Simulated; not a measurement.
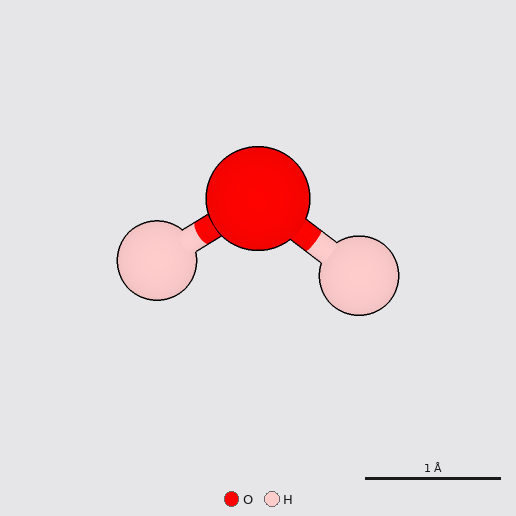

Every bond is drawn as one stick, whatever its order.

The computed structure is the end point of a PBE0-D4/def2-TZVP optimisation.

> What is the molecular formula?

H2O, 3 atoms: 2 hydrogen and 1 oxygen.

> Count the bonded pairs by element.

2 O–H. Sticks follow a distance rule.

> Give the symmetry (Schoenflies symbol).

C2v.

More results for the same structure follow; atom numbers are the same in all pictures, views and colours differ.

### Geometry

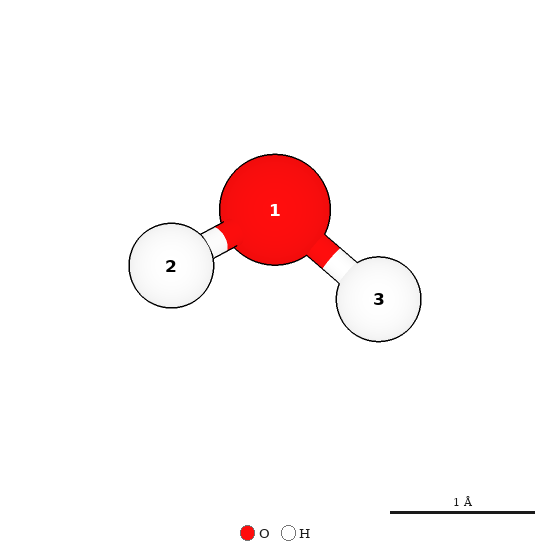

Give the bond lengths.

| bond | length (Å) |
| --- | --- |
| O1–H2 | 0.960 |
| O1–H3 | 0.960 |

### Vibrations

Harmonic vibrations computed with RKS PBE0-D4/def2-TZVP at a stationary point of the same level.

> List the wavenumbers.

3 modes: 1623, 3852, 3959 cm⁻¹.

### Charges

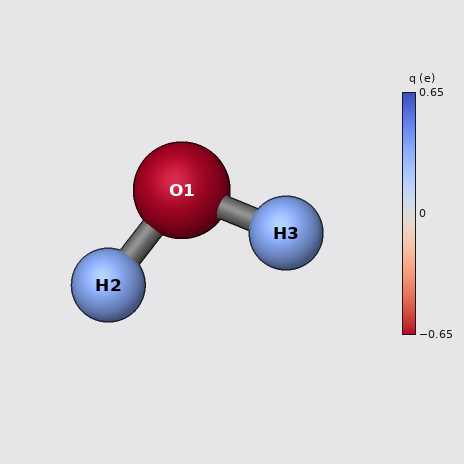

Atoms are coloured by their Mulliken charges. Properties computed with RKS PBE0-D4/def2-TZVP.

List the Mulliken charges.

| atom | value (e) |
| --- | --- |
| O1 | −0.65 |
| H2 | 0.32 |
| H3 | 0.32 |

### Dipole moment

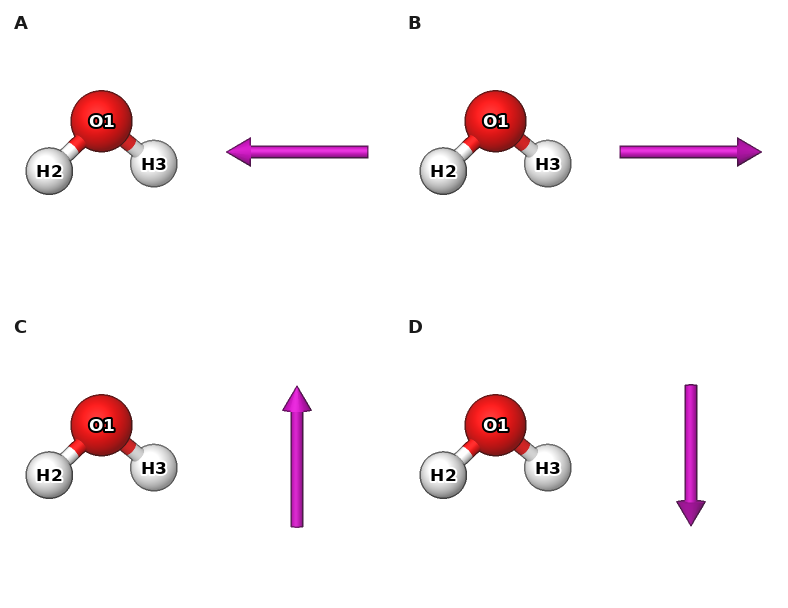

The same molecule four times, each with an arrow. Method: RKS PBE0-D4/def2-TZVP.

> Which arrow points along the dipole moment, from the negative to the positive end?

D. The dipole moment is 2.07 D; it points from the side of O1 to the side of H2, H3 (the outermost atoms at the two ends).

Mulliken values depend strongly on the basis set and can even reverse the polarity of a bond.

Wall time of the runs with 3 atoms in the input: PBE0-D4/def2-TZVP relaxation, 0.65 s; PBE0-D4/def2-TZVP vibrational analysis, 0.65 s. They ran on 4 threads of Arm Neoverse V1. Launch command: `dft run in.yaml --threads 4 --pin off --events-out ev --progress --plain --max-ram 9574MiB`. The times give a sense of scale, and aren't a controlled comparison. The hosts were shared, so the times are rough. The program was a development build.
